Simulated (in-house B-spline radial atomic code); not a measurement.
**Kr⁹⁺: excited configurations**

Aim: the energies of several excited configurations of Kr⁹⁺ above a reference configuration, each from its own self-consistent run.

Method: non-relativistic TPSS, spin-polarised, spherical fractional occupations, point nucleus, basis-set limit. Code: in-house B-spline radial atomic code version 1.

### Step 1. The atom as given

| Quantity | Value |
| --- | --- |
| element | krypton (Z = 36) |
| charge | +9 |
| electrons | 27 |
| configuration | [Ar] 3d9 |
| Hamiltonian | non-relativistic |
| nucleus | point |

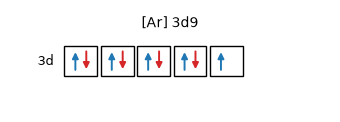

The shells outside the core, filled by Hund's rule for the drawing.

Where spins are not typed, each open shell is filled with up spins first.

### Step 2. Reference run

Input settings:

```ini
Z = 36
electrons = 27.0
configuration = [Ar] 3d9
hamiltonian = nr
method = tpss,tpss
spin_polarised = True
```

Results of the run (chosen fields of its result record, rounded):

```text
status: converged
scf [iteration, energy, orbital gradient]:
  - [1, -2726.76426935, 0.0517]
  - [2, -2726.76640485, 0.00183]
  - [3, -2726.76643503, 0.000458]
  - [4, -2726.76643585, 0.000163]
  - [5, -2726.76643591, 2.59e-05]
  - [6, -2726.76643592, 1.31e-05]
  - [7, -2726.76643592, 4.9e-07]
  - [8, -2726.76643592, 3.67e-08]
energy [hartree]: {"total": -2726.76643592, "kinetic": 2725.47962964, "nuclear": -6339.02275575, "coulomb": 976.909864457, "xc": -90.1331742714}
orbitals [hartree, bohr; first row names the columns]:
  - ["name", "occ", "eps", "<r>", "<r^2>", "<1/r>", "r_max", "density_at_nucleus", "spin_orbit_zeta"]
  - ["1s up", 1.0, -518.26186, 0.042431, 0.0024105, 35.509, 0.028041, 14455.0, "-"]
  - ["1s down", 1.0, -518.26186, 0.04243, 0.0024105, 35.509, 0.028041, 14455.0, "-"]
  - ["2s up", 1.0, -73.158191, 0.18754, 0.041388, 7.8996, 0.15794, 1422.5, "-"]
  - ["2s down", 1.0, -73.118916, 0.18748, 0.041358, 7.9028, 0.15791, 1423.7, "-"]
  - ["2p up", 3.0, -66.75972, 0.16177, 0.031948, 7.874, 0.12503, "-", 1.2572]
  - ["2p down", 3.0, -66.728911, 0.1617, 0.03192, 7.8766, 0.12499, "-", 1.2582]
  - ["3s up", 1.0, -15.720786, 0.53214, 0.32419, 2.67, 0.47281, 237.22, "-"]
  - ["3s down", 1.0, -15.654891, 0.53271, 0.32489, 2.666, 0.47304, 236.36, "-"]
  - ["3p up", 3.0, -13.430343, 0.53276, 0.33012, 2.5691, 0.46272, "-", 0.19097]
  - ["3p down", 3.0, -13.363503, 0.53354, 0.33111, 2.5647, 0.46303, "-", 0.19017]
  - ["3d up", 5.0, -9.3544243, 0.52354, 0.33057, 2.3662, 0.4028, "-", 0.020635]
  - ["3d down", 4.0, -9.283237, 0.52508, 0.33273, 2.361, 0.40344, "-", 0.020542]
sum_r [bohr^k]: {"-1": 176.084, "1": 10.41203, "2": 5.895692}
density_at_nucleus [bohr^-3]: 32229.88
spin_density_at_nucleus [bohr^-3]: -0.37222
mass_velocity [hartree]: -131.7991
darwin [hartree]: 97.05361
```

Run time: 0.33 s. Hardware: 1 thread, shared host.

Meta-GGA runs start from a PBE run whose iterations are not counted.

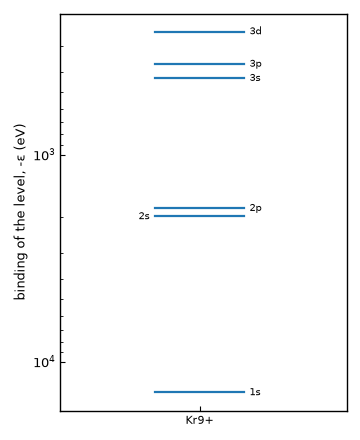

Orbital energies of this run on a logarithmic scale (up spins).

### Step 3. Run with [Ar] 3d8 4d1

Input settings:

```ini
Z = 36
electrons = 27.0
configuration = [Ar] 3d8 4d1
hamiltonian = nr
method = tpss,tpss
spin_polarised = True
```

Result record:

```text
status: converged
scf [iteration, energy, orbital gradient]:
  - [1, -2721.14088713, 0.0519]
  - [2, -2721.14307544, 0.0019]
  - [3, -2721.14310583, 0.00053]
  - [4, -2721.1431072, 0.000185]
  - [5, -2721.14310734, 3.96e-05]
  - [6, -2721.14310736, 1.49e-05]
  - [7, -2721.14310736, 2.88e-07]
energy [hartree]: {"total": -2721.14310736, "kinetic": 2719.90148123, "nuclear": -6308.41384865, "coulomb": 956.406420981, "xc": -89.037160924}
orbitals [hartree, bohr; first row names the columns]:
  - ["name", "occ", "eps", "<r>"]
  - ["1s up", 1.0, -519.1288, 0.042431]
  - ["1s down", 1.0, -519.12892, 0.042431]
  - ["2s up", 1.0, -74.079043, 0.18754]
  - ["2s down", 1.0, -73.988379, 0.18739]
  - ["2p up", 3.0, -67.675473, 0.16177]
  - ["2p down", 3.0, -67.604437, 0.16163]
  - ["3s up", 1.0, -16.422688, 0.52711]
  - ["3s down", 1.0, -16.277292, 0.52802]
  - ["3p up", 3.0, -14.13262, 0.52618]
  - ["3p down", 3.0, -13.983617, 0.52739]
  - ["3d up", 5.0, -10.077282, 0.51115]
  - ["3d down", 3.0, -9.9144476, 0.5134]
  - ["4d up", 1.0, -4.1015323, 1.4548]
sum_r [bohr^k]: {"-1": 175.2337, "1": 11.19661, "2": 7.775937}
energy_minus_base [hartree]: 5.62332856
```

Run time: 0.26 s. Hardware: 1 thread, shared host.

energy_minus_base is the energy less that of the reference run.

### Step 4. Run with [Ne] 3s2 3p5 3d9 4d1

Input settings:

```ini
Z = 36
electrons = 27.0
configuration = [Ne] 3s2 3p5 3d9 4d1
hamiltonian = nr
method = tpss,tpss
spin_polarised = True
```

Result record:

```text
status: converged
scf [iteration, energy, orbital gradient]:
  - [1, -2717.07153916, 0.0516]
  - [2, -2717.07364351, 0.0021]
  - [3, -2717.07368326, 0.000561]
  - [4, -2717.07368481, 0.000195]
  - [5, -2717.07368495, 4.05e-05]
  - [6, -2717.07368496, 1.59e-05]
  - [7, -2717.07368496, 3e-07]
energy [hartree]: {"total": -2717.07368496, "kinetic": 2715.83185757, "nuclear": -6300.39056765, "coulomb": 956.354604563, "xc": -88.8695794479}
orbitals [hartree, bohr; first row names the columns]:
  - ["name", "occ", "eps", "<r>"]
  - ["1s up", 1.0, -519.32771, 0.042428]
  - ["1s down", 1.0, -519.29387, 0.042426]
  - ["2s up", 1.0, -74.032918, 0.18747]
  - ["2s down", 1.0, -73.970888, 0.18737]
  - ["2p up", 3.0, -67.664477, 0.16165]
  - ["2p down", 3.0, -67.595726, 0.16159]
  - ["3s up", 1.0, -16.420984, 0.52746]
  - ["3s down", 1.0, -16.256702, 0.52844]
  - ["3p up", 3.0, -14.131308, 0.5266]
  - ["3p down", 2.0, -13.966959, 0.52782]
  - ["3d up", 5.0, -10.055064, 0.51262]
  - ["3d down", 4.0, -9.8972562, 0.51417]
  - ["4d up", 1.0, -4.0986067, 1.4559]
sum_r [bohr^k]: {"-1": 175.0108, "1": 11.19642, "2": 7.789318}
energy_minus_base [hartree]: 9.69275096
```

Wall time 0.31 s (1 thread, shared host).

### Step 5. [Ne] 3s2 3p5 3d10

Input settings:

```ini
Z = 36
electrons = 27.0
configuration = [Ne] 3s2 3p5 3d10
hamiltonian = nr
method = tpss,tpss
spin_polarised = True
```

Result record:

```text
status: converged
scf [iteration, energy, orbital gradient]:
  - [1, -2722.68371122, 0.0516]
  - [2, -2722.68576256, 0.00206]
  - [3, -2722.68580237, 0.000491]
  - [4, -2722.68580326, 0.000176]
  - [5, -2722.68580332, 2.64e-05]
  - [6, -2722.68580333, 1.35e-05]
  - [7, -2722.68580333, 5.98e-07]
  - [8, -2722.68580333, 5.19e-08]
energy [hartree]: {"total": -2722.68580333, "kinetic": 2721.39927505, "nuclear": -6330.76457628, "coulomb": 976.637099426, "xc": -89.9576015356}
orbitals [hartree, bohr; first row names the columns]:
  - ["name", "occ", "eps", "<r>"]
  - ["1s up", 1.0, -518.46824, 0.042427]
  - ["1s down", 1.0, -518.43503, 0.042425]
  - ["2s up", 1.0, -73.125409, 0.18747]
  - ["2s down", 1.0, -73.11143, 0.18746]
  - ["2p up", 3.0, -66.761445, 0.16164]
  - ["2p down", 3.0, -66.730868, 0.16166]
  - ["3s up", 1.0, -15.725277, 0.53241]
  - ["3s down", 1.0, -15.641975, 0.53308]
  - ["3p up", 3.0, -13.435303, 0.53308]
  - ["3p down", 2.0, -13.354138, 0.53391]
  - ["3d up", 5.0, -9.3403995, 0.52487]
  - ["3d down", 5.0, -9.2731414, 0.52579]
sum_r [bohr^k]: {"-1": 175.8546, "1": 10.41555, "2": 5.912607}
energy_minus_base [hartree]: 4.08063259
```

Wall time 0.22 s (1 thread, shared host).

### Step 6. Run with [Ar] 3d8 4p1

Input settings:

```ini
Z = 36
electrons = 27.0
configuration = [Ar] 3d8 4p1
hamiltonian = nr
method = tpss,tpss
spin_polarised = True
```

Result record:

```text
status: converged
scf [iteration, energy, orbital gradient]:
  - [1, -2722.29836194, 0.0519]
  - [2, -2722.30038909, 0.00193]
  - [3, -2722.30041882, 0.00053]
  - [4, -2722.30041998, 0.000185]
  - [5, -2722.30042004, 3.8e-05]
  - [6, -2722.30042005, 1.42e-05]
  - [7, -2722.30042006, 1.45e-07]
energy [hartree]: {"total": -2722.30042006, "kinetic": 2721.05661759, "nuclear": -6312.42759114, "coulomb": 958.19870539, "xc": -89.1281518984}
orbitals [hartree, bohr; first row names the columns]:
  - ["name", "occ", "eps", "<r>"]
  - ["1s up", 1.0, -519.02886, 0.042433]
  - ["1s down", 1.0, -519.02207, 0.042432]
  - ["2s up", 1.0, -74.013537, 0.18754]
  - ["2s down", 1.0, -73.927789, 0.1874]
  - ["2p up", 3.0, -67.60858, 0.16178]
  - ["2p down", 3.0, -67.537528, 0.16165]
  - ["3s up", 1.0, -16.360992, 0.52727]
  - ["3s down", 1.0, -16.211742, 0.52807]
  - ["3p up", 3.0, -14.071206, 0.52644]
  - ["3p down", 3.0, -13.917983, 0.52748]
  - ["3d up", 5.0, -10.017398, 0.51168]
  - ["3d down", 3.0, -9.8524247, 0.51349]
  - ["4p up", 1.0, -5.2295564, 1.3042]
sum_r [bohr^k]: {"-1": 175.3452, "1": 11.05029, "2": 7.289993}
energy_minus_base [hartree]: 4.46601586
```

It took 0.17 s on 1 thread, shared host.

### Step 7. Run with [Ne] 3s2 3p5 3d9 4p1

Input settings:

```ini
Z = 36
electrons = 27.0
configuration = [Ne] 3s2 3p5 3d9 4p1
hamiltonian = nr
method = tpss,tpss
spin_polarised = True
```

Result record:

```text
status: converged
scf [iteration, energy, orbital gradient]:
  - [1, -2718.23262715, 0.0517]
  - [2, -2718.23457115, 0.00218]
  - [3, -2718.23461033, 0.000578]
  - [4, -2718.23461166, 0.000201]
  - [5, -2718.23461172, 3.88e-05]
  - [6, -2718.23461173, 1.52e-05]
  - [7, -2718.23461174, 1.73e-07]
energy [hartree]: {"total": -2718.23461174, "kinetic": 2716.99048591, "nuclear": -6304.417168, "coulomb": 958.153138107, "xc": -88.9610677538}
orbitals [hartree, bohr; first row names the columns]:
  - ["name", "occ", "eps", "<r>"]
  - ["1s up", 1.0, -519.22742, 0.042429]
  - ["1s down", 1.0, -519.18667, 0.042427]
  - ["2s up", 1.0, -73.967029, 0.18747]
  - ["2s down", 1.0, -73.909945, 0.18739]
  - ["2p up", 3.0, -67.5972, 0.16166]
  - ["2p down", 3.0, -67.528456, 0.16161]
  - ["3s up", 1.0, -16.358922, 0.52763]
  - ["3s down", 1.0, -16.190783, 0.52849]
  - ["3p up", 3.0, -14.069533, 0.52686]
  - ["3p down", 2.0, -13.900958, 0.52791]
  - ["3d up", 5.0, -9.9948502, 0.51317]
  - ["3d down", 4.0, -9.8348719, 0.51426]
  - ["4p up", 1.0, -5.229976, 1.3041]
sum_r [bohr^k]: {"-1": 175.1227, "1": 11.049, "2": 7.299469}
energy_minus_base [hartree]: 8.53182418
```

It took 0.16 s on 1 thread, shared host.

### Step 8. Configuration [Ar] 3d8 4s1

Input settings:

```ini
Z = 36
electrons = 27.0
configuration = [Ar] 3d8 4s1
hamiltonian = nr
method = tpss,tpss
spin_polarised = True
```

Result record:

```text
status: converged
scf [iteration, energy, orbital gradient]:
  - [1, -2723.00970574, 0.0519]
  - [2, -2723.01168988, 0.00202]
  - [3, -2723.01171959, 0.000571]
  - [4, -2723.01172073, 0.000205]
  - [5, -2723.01172078, 3.77e-05]
  - [6, -2723.0117208, 1.4e-05]
  - [7, -2723.0117208, 1.07e-07]
energy [hartree]: {"total": -2723.0117208, "kinetic": 2721.76610502, "nuclear": -6314.62963743, "coulomb": 959.032316793, "xc": -89.1805051809}
orbitals [hartree, bohr; first row names the columns]:
  - ["name", "occ", "eps", "<r>"]
  - ["1s up", 1.0, -519.00237, 0.042432]
  - ["1s down", 1.0, -518.99502, 0.042433]
  - ["2s up", 1.0, -73.985411, 0.18753]
  - ["2s down", 1.0, -73.89696, 0.1874]
  - ["2p up", 3.0, -67.580023, 0.16178]
  - ["2p down", 3.0, -67.509169, 0.16164]
  - ["3s up", 1.0, -16.329503, 0.52738]
  - ["3s down", 1.0, -16.178114, 0.5281]
  - ["3p up", 3.0, -14.039574, 0.52661]
  - ["3p down", 3.0, -13.884888, 0.52752]
  - ["3d up", 5.0, -9.9858274, 0.51201]
  - ["3d down", 3.0, -9.8195333, 0.51361]
  - ["4s up", 1.0, -5.9263117, 1.2367]
sum_r [bohr^k]: {"-1": 175.4064, "1": 10.98551, "2": 7.092878}
energy_minus_base [hartree]: 3.75471512
```

Run time: 0.16 s. Hardware: 1 thread, shared host.

### Step 9. [Ne] 3s2 3p5 3d9 4s1

Input settings:

```ini
Z = 36
electrons = 27.0
configuration = [Ne] 3s2 3p5 3d9 4s1
hamiltonian = nr
method = tpss,tpss
spin_polarised = True
```

Result record:

```text
status: converged
scf [iteration, energy, orbital gradient]:
  - [1, -2718.94417662, 0.0517]
  - [2, -2718.94607891, 0.00229]
  - [3, -2718.94611815, 0.000622]
  - [4, -2718.94611946, 0.000222]
  - [5, -2718.94611952, 3.85e-05]
  - [6, -2718.94611953, 1.51e-05]
  - [7, -2718.94611953, 1.34e-07]
energy [hartree]: {"total": -2718.94611953, "kinetic": 2717.70010623, "nuclear": -6306.61620195, "coulomb": 958.983438298, "xc": -89.0134621175}
orbitals [hartree, bohr; first row names the columns]:
  - ["name", "occ", "eps", "<r>"]
  - ["1s up", 1.0, -519.20102, 0.042429]
  - ["1s down", 1.0, -519.15971, 0.042427]
  - ["2s up", 1.0, -73.939047, 0.18747]
  - ["2s down", 1.0, -73.879258, 0.18738]
  - ["2p up", 3.0, -67.568779, 0.16165]
  - ["2p down", 3.0, -67.500231, 0.1616]
  - ["3s up", 1.0, -16.327538, 0.52773]
  - ["3s down", 1.0, -16.157259, 0.52852]
  - ["3p up", 3.0, -14.038007, 0.52703]
  - ["3p down", 2.0, -13.867966, 0.52795]
  - ["3d up", 5.0, -9.9634116, 0.51349]
  - ["3d down", 4.0, -9.8020911, 0.51438]
  - ["4s up", 1.0, -5.9269525, 1.2366]
sum_r [bohr^k]: {"-1": 175.1838, "1": 10.98431, "2": 7.102533}
energy_minus_base [hartree]: 7.82031639
```

It took 0.16 s on 1 thread, shared host.

### Step 10. The excitation energies

| net move | configuration | 2|M_S|+1 | energy above the reference (eV) | largest <r> (bohr) |
| --- | --- | --- | --- | --- |
| 3d → 4s | [Ar] 3d8 4s1 | 4 | 102.17 | 1.24 |
| 3p → 3d | [Ne] 3s2 3p5 3d10 | 2 | 111.04 | 0.534 |
| 3d → 4p | [Ar] 3d8 4p1 | 4 | 121.53 | 1.30 |
| 3d → 4d | [Ar] 3d8 4d1 | 4 | 153.02 | 1.45 |
| 3p → 4s | [Ne] 3s2 3p5 3d9 4s1 | 4 | 212.80 | 1.24 |
| 3p → 4p | [Ne] 3s2 3p5 3d9 4p1 | 4 | 232.16 | 1.30 |
| 3p → 4d | [Ne] 3s2 3p5 3d9 4d1 | 4 | 263.75 | 1.46 |

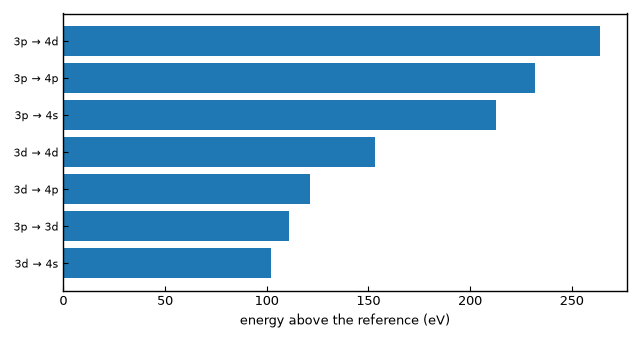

Energy of each configuration above the reference.

**Reading.** At the bottom stands 3d → 4s (102.17 eV), at the top 3p → 4d (263.75 eV). The reference has 2|M_S|+1 = 2; 6 of the configurations differ from it in spin. These are spherical averages at the typed spins, not spectroscopic levels.
